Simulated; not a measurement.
## Run report: BHCl$_{3}$, nudged elastic band (part 1 of 2)

System: BHCl$_{3}$, multiplicity 2.
Method: UHF/def2-SVP.

The run did not end well. It belongs to a series of runs on one base structure; here: band between the two ends.

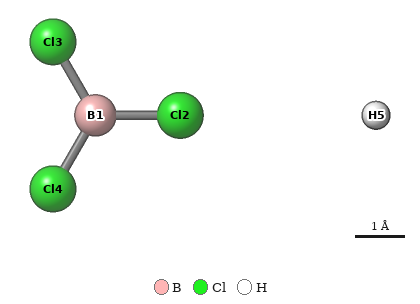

Fig. 1: The input geometry (ball-and-stick view, seen on its broad side; atoms are numbered from 1 in the order of the input).

Input:
```yaml
crystal:
  periodic: [false, false, false]
  atoms:
    - { symbol: B, position_ang: [0.0, -0.018765, -0.356273] }
    - { symbol: Cl, position_ang: [0.0, -0.123989, 1.389357] }
    - { symbol: Cl, position_ang: [1.514794, 0.032903, -1.229827] }
    - { symbol: Cl, position_ang: [-1.514794, 0.032903, -1.229827] }
    - { symbol: H, position_ang: [0.0, 0.076947, 5.456568] }
magnetization:
  spin_polarized: true
  initial_magnetization: 1
basis:
  gaussian: { orbitals: def2-SVP }
hamiltonian:
  xc: hf
neb:
  order_check: false
  images: 5
  f_tol: 0.05
  max_iterations: 60
  final_atoms:
    - { symbol: B, position_ang: [0.0, 0.00837072, -0.86465383] }
    - { symbol: Cl, position_ang: [0.0, -0.01343927, 3.48814453] }
    - { symbol: Cl, position_ang: [1.536948, 0.01243916, -1.67662664] }
    - { symbol: Cl, position_ang: [-1.536948, 0.01243916, -1.67662664] }
    - { symbol: H, position_ang: [0.0, -0.01981078, 4.75976057] }
  initial_path:
    images:
      - { positions_ang: [[0.0, -0.018765, -0.356273], [0.0, -0.123989, 1.389357], [1.514794, 0.032903, -1.229827], [-1.514794, 0.032903, -1.229827], [0.0, 0.076947, 5.456568]] }
      - { positions_ang: [[0.0, -0.01213012, -0.2375152], [0.0, -0.0832741, 1.62957077], [1.546796, 0.02275361, -1.12988422], [-1.546796, 0.02275361, -1.12988422], [0.0, 0.049896, 4.89771088]] }
      - { positions_ang: [[0.0, -0.00549524, -0.1187574], [0.0, -0.0425592, 1.86978453], [1.578798, 0.01260422, -1.02994144], [-1.578798, 0.01260422, -1.02994144], [0.0, 0.02284501, 4.33885375]] }
      - { positions_ang: [[0.0, 0.00113963, 4.1e-07], [0.0, -0.0018443, 2.1099983], [1.6108, 0.00245483, -0.92999866], [-1.6108, 0.00245483, -0.92999866], [0.0, -0.00420599, 3.77999663]] }
      - { positions_ang: [[0.0, 0.00355, -0.28821767], [0.0, -0.00570929, 2.56938037], [1.58618267, 0.00578294, -1.17887465], [-1.58618267, 0.00578294, -1.17887465], [0.0, -0.00940758, 4.10658461]] }
      - { positions_ang: [[0.0, 0.00596036, -0.57643575], [0.0, -0.00957428, 3.02876245], [1.56156533, 0.00911105, -1.42775065], [-1.56156533, 0.00911105, -1.42775065], [0.0, -0.01460918, 4.43317259]] }
      - { positions_ang: [[0.0, 0.00837072, -0.86465383], [0.0, -0.01343927, 3.48814453], [1.536948, 0.01243916, -1.67662664], [-1.536948, 0.01243916, -1.67662664], [0.0, -0.01981078, 4.75976057]] }
```

Machine: 1 thread of Arm Neoverse V1, 24 GiB of memory available, shared host.

Launched with:
```bash
dft run input.yaml --threads 1 --pin off --max-ram 2048MiB --backend cpu --events-out ev --progress --plain --runs-dir out
```

Output:
```
Engine: dft, aarch64-unknown-linux-gnu
Functional definition: HF
  exchange = exact_x
  correlation = 0
732 factors; integrals over basis functions are off by at most 3.0e-4 eV
mean field evaluation 1: about -38185.6004 eV, gradient 1.5e1 eV
mean field evaluation 2: about -38185.7080 eV, gradient 1.5e1 eV
mean field evaluation 4: about -38187.2732 eV, gradient 1.6e0 eV
mean field evaluation 8: about -38187.3104 eV, gradient 5.6e-4 eV
mean field -38187.31035518 eV, -1403.3577712643 hartree, gradient 1.4e-5 eV, S^2 0.750000; 0 other end points of the search recorded, 0 dependent functions left out
the calculation of the forces begins
reference -38187.31035518 eV, -1403.3577712643 hartree; 29, 28 occupied and 44, 45 virtual orbitals, 732 factors
730 factors; integrals over basis functions are off by at most 8.2e-4 eV
mean field evaluation 16: about -38184.8695 eV, gradient 1.3e1 eV
mean field -38186.63016870 eV, -1403.3327748722 hartree, gradient 2.4e-5 eV, S^2 0.754598; 0 other end points of the search recorded, 0 dependent functions left out
[... from here on the field's lines of each further geometry are left out, up to the last ...]
NEB iter   1: max|band force component| = 5.274e0 eV/Å  barrier→ = 2.2365 eV  barrier← = 1.5563 eV  Δτ_max = 0.1996 Å  (335 SCF iters)
NEB iter   2: max|band force component| = 2.118e0 eV/Å  barrier→ = 2.4612 eV  barrier← = 1.7810 eV  Δτ_max = 0.1556 Å  (216 SCF iters)
NEB iter   3: max|band force component| = 1.593e0 eV/Å  barrier→ = 2.0912 eV  barrier← = 1.4111 eV  Δτ_max = 0.2000 Å  (216 SCF iters)
NEB iter   4: max|band force component| = 6.454e0 eV/Å  barrier→ = 2.0502 eV  barrier← = 1.3701 eV  Δτ_max = 0.1036 Å  (219 SCF iters)
NEB iter   5: max|band force component| = 1.486e0 eV/Å  barrier→ = 1.9552 eV  barrier← = 1.2750 eV  Δτ_max = 0.1941 Å  (221 SCF iters)
NEB iter   6: max|band force component| = 4.404e0 eV/Å  barrier→ = 1.7254 eV  barrier← = 1.0452 eV  Δτ_max = 0.1022 Å  (233 SCF iters)
NEB iter   7: max|band force component| = 1.548e0 eV/Å  barrier→ = 1.4308 eV  barrier← = 0.7506 eV  Δτ_max = 0.2000 Å  (212 SCF iters)
NEB iter   8: max|band force component| = 2.786e0 eV/Å  barrier→ = 1.2359 eV  barrier← = 0.5557 eV  Δτ_max = 0.1012 Å  (222 SCF iters)
NEB iter   9: max|band force component| = 2.531e0 eV/Å  barrier→ = 1.2000 eV  barrier← = 0.5198 eV  Δτ_max = 0.0505 Å  (211 SCF iters)
NEB iter  10: max|band force component| = 1.343e0 eV/Å  barrier→ = 1.0396 eV  barrier← = 0.3594 eV  Δτ_max = 0.0502 Å  (219 SCF iters)
NEB iter  11: max|band force component| = 8.214e-1 eV/Å  barrier→ = 0.9842 eV  barrier← = 0.3040 eV  Δτ_max = 0.1009 Å  (219 SCF iters)
NEB iter  12: max|band force component| = 6.339e-1 eV/Å  barrier→ = 0.9616 eV  barrier← = 0.2814 eV  Δτ_max = 0.1007 Å  (214 SCF iters)
NEB iter  13: max|band force component| = 7.024e-1 eV/Å  barrier→ = 0.9898 eV  barrier← = 0.3096 eV  Δτ_max = 0.0502 Å  (210 SCF iters)
NEB iter  14: max|band force component| = 1.171e0 eV/Å  barrier→ = 1.0575 eV  barrier← = 0.3773 eV  Δτ_max = 0.0250 Å  (218 SCF iters)
NEB iter  15: max|band force component| = 1.184e0 eV/Å  barrier→ = 1.0481 eV  barrier← = 0.3679 eV  CI = image 3  Δτ_max = 0.0503 Å  (219 SCF iters)
NEB iter  16: max|band force component| = 1.080e0 eV/Å  barrier→ = 1.0144 eV  barrier← = 0.3342 eV  CI = image 3  Δτ_max = 0.1023 Å  (217 SCF iters)
NEB iter  17: max|band force component| = 3.600e0 eV/Å  barrier→ = 0.9837 eV  barrier← = 0.3035 eV  CI = image 3  Δτ_max = 0.0504 Å  (212 SCF iters)
NEB iter  18: max|band force component| = 1.246e0 eV/Å  barrier→ = 0.9901 eV  barrier← = 0.3100 eV  CI = image 3  Δτ_max = 0.1010 Å  (215 SCF iters)
NEB iter  19: max|band force component| = 1.190e0 eV/Å  barrier→ = 1.0258 eV  barrier← = 0.3456 eV  CI = image 3  Δτ_max = 0.2000 Å  (210 SCF iters)
NEB iter  20: max|band force component| = 1.686e0 eV/Å  barrier→ = 1.1506 eV  barrier← = 0.4705 eV  CI = image 3  Δτ_max = 0.1003 Å  (212 SCF iters)
NEB iter  21: max|band force component| = 2.128e0 eV/Å  barrier→ = 1.2683 eV  barrier← = 0.5881 eV  CI = image 3  Δτ_max = 0.2000 Å  (215 SCF iters)
NEB iter  22: max|band force component| = 8.911e0 eV/Å  barrier→ = 1.6854 eV  barrier← = 1.0052 eV  CI = image 3  Δτ_max = 0.0998 Å  (219 SCF iters)
NEB iter  23: max|band force component| = 3.687e0 eV/Å  barrier→ = 1.9201 eV  barrier← = 1.2399 eV  CI = image 3  Δτ_max = 0.1971 Å  (216 SCF iters)
NEB iter  24: max|band force component| = 3.817e0 eV/Å  barrier→ = 2.4764 eV  barrier← = 1.7962 eV  CI = image 3  Δτ_max = 0.0995 Å  (221 SCF iters)
NEB iter  25: max|band force component| = 2.278e0 eV/Å  barrier→ = 2.1497 eV  barrier← = 1.4695 eV  CI = image 3  Δτ_max = 0.0506 Å  (223 SCF iters)
NEB iter  26: max|band force component| = 1.863e0 eV/Å  barrier→ = 2.1464 eV  barrier← = 1.4662 eV  CI = image 3  Δτ_max = 0.0503 Å  (205 SCF iters)
NEB iter  27: max|band force component| = 1.183e0 eV/Å  barrier→ = 2.1352 eV  barrier← = 1.4550 eV  CI = image 3  Δτ_max = 0.0990 Å  (204 SCF iters)
NEB iter  28: max|band force component| = 1.091e0 eV/Å  barrier→ = 2.0879 eV  barrier← = 1.4077 eV  CI = image 3  Δτ_max = 0.1037 Å  (205 SCF iters)
NEB iter  29: max|band force component| = 2.226e0 eV/Å  barrier→ = 2.0706 eV  barrier← = 1.3904 eV  CI = image 3  Δτ_max = 0.0501 Å  (219 SCF iters)
NEB iter  30: max|band force component| = 8.041e-1 eV/Å  barrier→ = 2.0522 eV  barrier← = 1.3720 eV  CI = image 3  Δτ_max = 0.0697 Å  (221 SCF iters)
NEB iter  31: max|band force component| = 6.048e-1 eV/Å  barrier→ = 2.0472 eV  barrier← = 1.3670 eV  CI = image 3  Δτ_max = 0.0241 Å  (207 SCF iters)
NEB iter  32: max|band force component| = 2.692e-1 eV/Å  barrier→ = 2.0455 eV  barrier← = 1.3653 eV  CI = image 3  Δτ_max = 0.0992 Å  (219 SCF iters)
NEB iter  33: max|band force component| = 1.728e0 eV/Å  barrier→ = 2.0429 eV  barrier← = 1.3627 eV  CI = image 3  Δτ_max = 0.0514 Å  (214 SCF iters)
NEB iter  34: max|band force component| = 7.944e-1 eV/Å  barrier→ = 2.0384 eV  barrier← = 1.3582 eV  CI = image 3  Δτ_max = 0.0987 Å  (208 SCF iters)
NEB iter  35: max|band force component| = 1.925e-1 eV/Å  barrier→ = 2.0368 eV  barrier← = 1.3566 eV  CI = image 3  Δτ_max = 0.0688 Å  (193 SCF iters)
NEB iter  36: max|band force component| = 1.450e-1 eV/Å  barrier→ = 2.0348 eV  barrier← = 1.3546 eV  CI = image 3  Δτ_max = 0.1967 Å  (204 SCF iters)
NEB iter  37: max|band force component| = 3.137e0 eV/Å  barrier→ = 2.0326 eV  barrier← = 1.3524 eV  CI = image 3  Δτ_max = 0.0995 Å  (202 SCF iters)
NEB iter  38: max|band force component| = 2.000e0 eV/Å  barrier→ = 2.0277 eV  barrier← = 1.3475 eV  CI = image 3  Δτ_max = 0.1016 Å  (223 SCF iters)
NEB iter  39: max|band force component| = 2.209e0 eV/Å  barrier→ = 1.9325 eV  barrier← = 1.2523 eV  CI = image 3  Δτ_max = 0.0513 Å  (203 SCF iters)
NEB iter  40: max|band force component| = 8.652e-1 eV/Å  barrier→ = 2.0354 eV  barrier← = 1.3552 eV  CI = image 3  Δτ_max = 0.1015 Å  (208 SCF iters)
NEB iter  41: max|band force component| = 2.062e0 eV/Å  barrier→ = 2.0332 eV  barrier← = 1.3530 eV  CI = image 3  Δτ_max = 0.0497 Å  (207 SCF iters)
NEB iter  42: max|band force component| = 1.010e0 eV/Å  barrier→ = 2.0315 eV  barrier← = 1.3513 eV  CI = image 3  Δτ_max = 0.0501 Å  (195 SCF iters)
NEB iter  43: max|band force component| = 7.142e-1 eV/Å  barrier→ = 2.0310 eV  barrier← = 1.3508 eV  CI = image 3  Δτ_max = 0.0501 Å  (191 SCF iters)
NEB iter  44: max|band force component| = 5.526e-1 eV/Å  barrier→ = 2.0304 eV  barrier← = 1.3502 eV  CI = image 3  Δτ_max = 0.0154 Å  (184 SCF iters)
NEB iter  45: max|band force component| = 5.770e-1 eV/Å  barrier→ = 2.0297 eV  barrier← = 1.3495 eV  CI = image 3  Δτ_max = 0.0077 Å  (193 SCF iters)
NEB iter  46: max|band force component| = 4.832e-1 eV/Å  barrier→ = 2.0290 eV  barrier← = 1.3489 eV  CI = image 3  Δτ_max = 0.0077 Å  (184 SCF iters)
NEB iter  47: max|band force component| = 3.930e-1 eV/Å  barrier→ = 2.0282 eV  barrier← = 1.3480 eV  CI = image 3  Δτ_max = 0.0154 Å  (183 SCF iters)
NEB iter  48: max|band force component| = 3.320e-1 eV/Å  barrier→ = 2.0273 eV  barrier← = 1.3471 eV  CI = image 3  Δτ_max = 0.0077 Å  (190 SCF iters)
NEB iter  49: max|band force component| = 1.380e-1 eV/Å  barrier→ = 2.0266 eV  barrier← = 1.3464 eV  CI = image 3  Δτ_max = 0.0153 Å  (195 SCF iters)
NEB iter  50: max|band force component| = 1.836e-1 eV/Å  barrier→ = 2.0249 eV  barrier← = 1.3447 eV  CI = image 3  Δτ_max = 0.0077 Å  (203 SCF iters)
NEB iter  51: max|band force component| = 2.852e-1 eV/Å  barrier→ = 2.0253 eV  barrier← = 1.3451 eV  CI = image 3  Δτ_max = 0.0038 Å  (198 SCF iters)
NEB iter  52: max|band force component| = 1.709e-1 eV/Å  barrier→ = 2.0252 eV  barrier← = 1.3450 eV  CI = image 3  Δτ_max = 0.0077 Å  (191 SCF iters)
NEB iter  53: max|band force component| = 1.075e-1 eV/Å  barrier→ = 2.0247 eV  barrier← = 1.3445 eV  CI = image 3  Δτ_max = 0.0137 Å  (175 SCF iters)
NEB iter  54: max|band force component| = 6.046e-2 eV/Å  barrier→ = 2.0237 eV  barrier← = 1.3435 eV  CI = image 3  Δτ_max = 0.0152 Å  (176 SCF iters)
NEB iter  55: max|band force component| = 3.601e-1 eV/Å  barrier→ = 2.0232 eV  barrier← = 1.3430 eV  CI = image 3  Δτ_max = 0.0075 Å  (191 SCF iters)
NEB iter  56: max|band force component| = 1.516e-1 eV/Å  barrier→ = 2.0228 eV  barrier← = 1.3426 eV  CI = image 3  Δτ_max = 0.0118 Å  (182 SCF iters)
NEB iter  57: max|band force component| = 6.457e-2 eV/Å  barrier→ = 2.0220 eV  barrier← = 1.3418 eV  CI = image 3  Δτ_max = 0.0111 Å  (184 SCF iters)
NEB iter  58: max|band force component| = 1.451e-1 eV/Å  barrier→ = 2.0210 eV  barrier← = 1.3408 eV  CI = image 3  Δτ_max = 0.0056 Å  (186 SCF iters)
NEB iter  59: max|band force component| = 2.221e-1 eV/Å  barrier→ = 2.0208 eV  barrier← = 1.3406 eV  CI = image 3  Δτ_max = 0.0028 Å  (192 SCF iters)
the calculation of the forces begins
reference -38186.67912153 eV, -1403.3345738556 hartree; 29, 28 occupied and 44, 45 virtual orbitals, 736 factors
these checks for a lower state are left out or cut short: starts, cluster_reference, orbital_swaps, neighbouring_geometries, increment
734 factors; integrals over basis functions are off by at most 6.6e-4 eV
mean field evaluation 2432: about -38186.3933 eV, gradient 2.2e-3 eV
mean field -38186.65511443 eV, -1403.3336916108 hartree, gradient 1.4e-5 eV, S^2 0.754550; 0 other end points of the search recorded, 0 dependent functions left out
the calculation of the forces begins
reference -38186.65511443 eV, -1403.3336916108 hartree; 29, 28 occupied and 44, 45 virtual orbitals, 734 factors
NEB iter  60: max|band force component| = 8.365e-2 eV/Å  barrier→ = 2.0206 eV  barrier← = 1.3404 eV  CI = image 3  Δτ_max = 0.0056 Å  (178 SCF iters)
```

The run behind this (5 atoms in its input) lasted 5.7 min of wall time on one thread of Arm Neoverse V1. The machine was shared with other jobs. The program was a development build.
